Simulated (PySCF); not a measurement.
# C₄H₆Cl₂Ge: what the fields show

| atom | x (Å) | y (Å) | z (Å) |
| --- | --- | --- | --- |
| Cl | -2.1750 | -0.7993 | -1.0923 |
| C | -2.0265 | 0.0895 | 0.4286 |
| Cl | -1.9854 | -1.0369 | 1.7926 |
| Ge | -0.2827 | 1.0728 | 0.4092 |
| C | 1.1680 | -0.2450 | 0.2569 |
| C | 1.2887 | -1.1317 | -0.9590 |
| C | 2.1854 | -0.2054 | -0.8564 |
| H | -2.9309 | 0.6838 | 0.5349 |
| H | -0.2607 | 1.8661 | 1.6905 |
| H | -0.3660 | 2.0203 | -0.7594 |
| H | 1.4837 | -0.6619 | 1.2134 |
| H | 0.8498 | -1.9557 | -1.4649 |
| H | 3.0470 | 0.3039 | -1.2118 |

Geometry: GFN2-xTB.

The calculation used wB97X-D/def2-SVPD, SCF density, gas phase in PySCF.

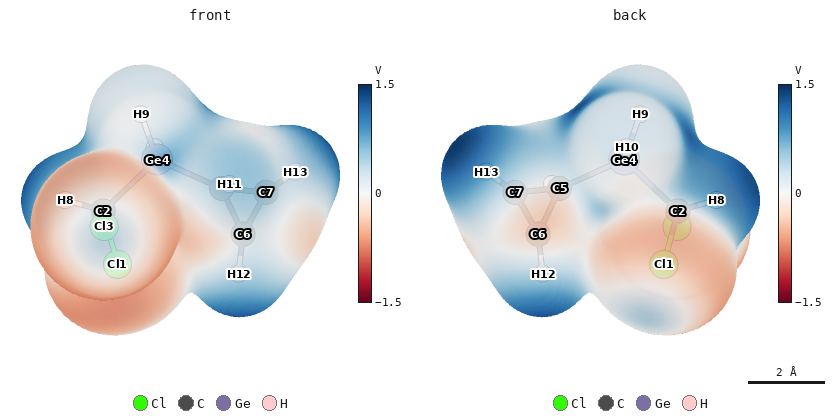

Figure 1. The molecular electrostatic potential painted on the density surface at 0.002 e/bohr³, seen from the front and from behind; red is negative and blue positive.

**Where is the surface potential most negative and most positive?**

The most negative region (about −0.7 V) lies over Cl1 and Cl3, the most positive (about +1.4 V) over H13. Cl1 shows a σ-hole: about +0.5 V at the tip opposite its bond, against about −0.4 V on its flanks. Cl3 shows a σ-hole: about +0.4 V at the tip opposite its bond, against about −0.5 V on its flanks.

**How polar is the molecule by this calculation?**

Its dipole moment is 1.94 D.

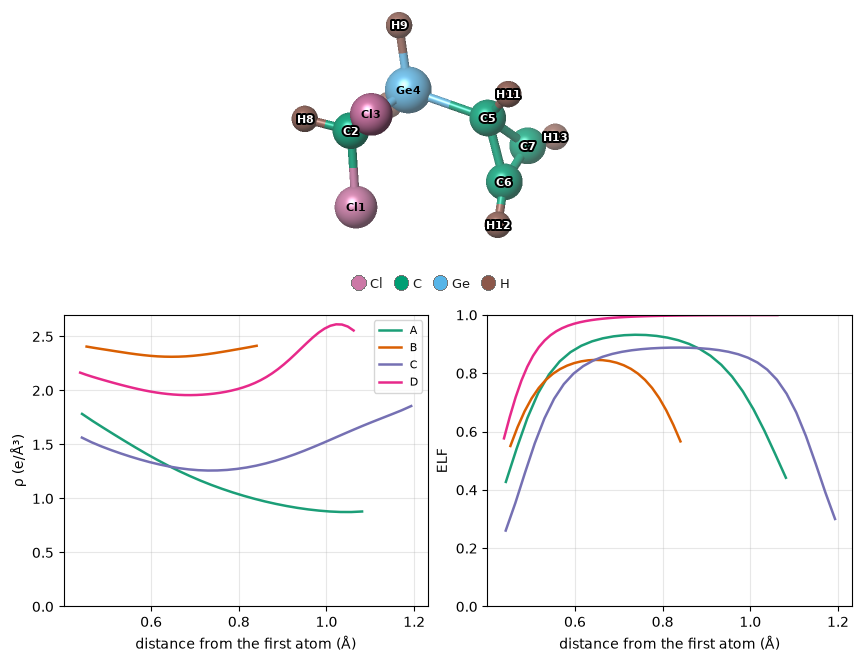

Figure 2. Electron density and electron localisation function along straight lines between neighbouring atoms. The curves leave out the atomic cores. The structure is drawn too.

**Which curve belongs to which contact (C–C, C–Cl, C–Ge and C–H)? The first atom named is at distance zero.**

Curve A: C–Ge (1.97 Å): the density is about 0.89 e/Å³ at the midpoint; the ELF peaks at about 0.95 in the valence shell of C, 0.7 Å from its nucleus, and is about 0.75 at the midpoint. Curve B: C–C (1.29 Å): ρ at the midpoint is about 2.3 e/Å³; the ELF peaks at about 0.85 between the atoms (a short, multiple covalent bond). Curve C: C–Cl (1.77 Å): ρ at the midpoint is about 1.3 e/Å³; the ELF peaks at about 0.90 between the atoms; a shared electron pair. Curve D: C–H (1.06 Å): the density is about 2.1 e/Å³ at the midpoint; the ELF climbs to about 1 towards the hydrogen, as it does in any bond to H (a covalent bond by its length).

Timing: the TDDFT wB97X-D/def2-SVPD run behind this (13 atoms in its input) needed 1.9 min on one thread of Arm Neoverse N1, with a peak memory of 0.94 GiB. The host was shared with other jobs, which can slow a run.
